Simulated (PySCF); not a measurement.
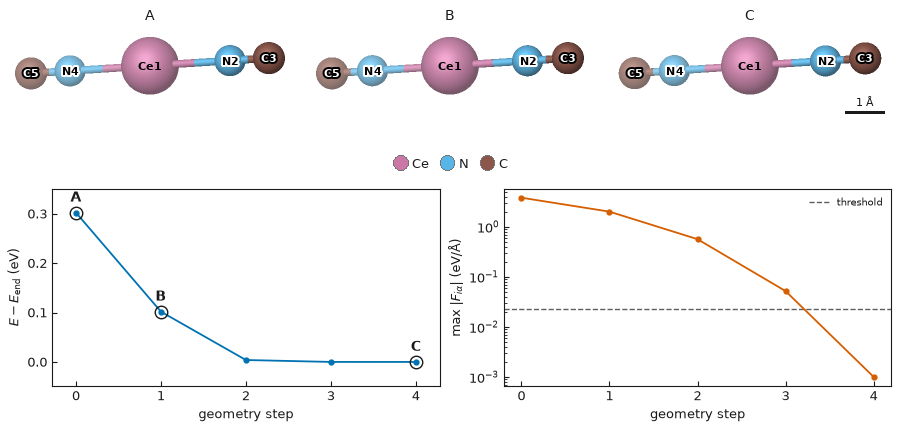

Frames of a relaxation of CeC₂N₂ (charge +1), marked on the history of the run. A ball-and-stick model, seen from a free direction.

Computed with RKS r2SCAN, Ce lcecp-1-SVP with ECP47, N def2-SVP, C def2-SVP; non-relativistic Hamiltonian with scalar-relativistic core potentials; density fitting in PySCF 2.14.0.

Input file:
```
mol = gto.M(atom='''
Ce     0.00000     0.00000     0.00000
N      0.00000    -0.00000     2.42500
C      0.00000    -0.00000     3.60500
N      0.00000     0.00000    -2.42500
C      0.00000     0.00000    -3.60500''',
    basis={'Ce': 'lcecp-1-SVP', 'N': 'def2-SVP', 'C': 'def2-SVP'},
    ecp={'Ce': 'lcecp-1-SVP'},
    charge=1, spin=0)
mf = dft.RKS(mol, xc='R2SCAN')
mf.grids.atom_grid = (50, 194)  # f atoms: at least (60, 302), unpruned
mf = mf.density_fit()  # Ce AutoAux, N def2-universal-JKFIT, C def2-universal-JKFIT
mf.conv_tol = 1e-08; mf.max_cycle = 55
mf.kernel(dm0)
# quasi-Newton relaxation in Cartesian coordinates to a largest gradient under 0.00045 Eh/bohr, steps kept in the point group
```

Launched with:
```bash
OMP_NUM_THREADS=2 python run.py
```

Describe the path.

The largest moves after the best rigid fit, 0.13 Å, are those of N2 and N4. By element the largest moves are N 0.13 Å, C 0.11 Å. Ce stays in place. Near-neighbour distances that change, for instance: Ce1–N2 2.425 → 2.291 Å, N2–C3 1.180 → 1.202 Å. Over 4 geometry steps the energy falls by 0.302 eV. The largest force component goes from 3.8 to 0.001 eV/Å. From step 0 to 1: N atoms move most (0.08 Å), energy −0.200 eV. From step 1 to 4: C atoms move most (0.08 Å), energy −0.102 eV.

| step | E − E(0), eV | largest force component, eV/Å |
| --- | --- | --- |
| 0 | 0.0000 | 3.8189 |
| 1 | -0.2004 | 2.0129 |
| 2 | -0.2983 | 0.5675 |
| 3 | -0.3022 | 0.0522 |
| 4 | -0.3022 | 0.0010 |

The PySCF run behind this (5 atoms in its input) took 17 s (wall time) on 2 threads of Arm Neoverse V1. The host was shared, so the time is rough.
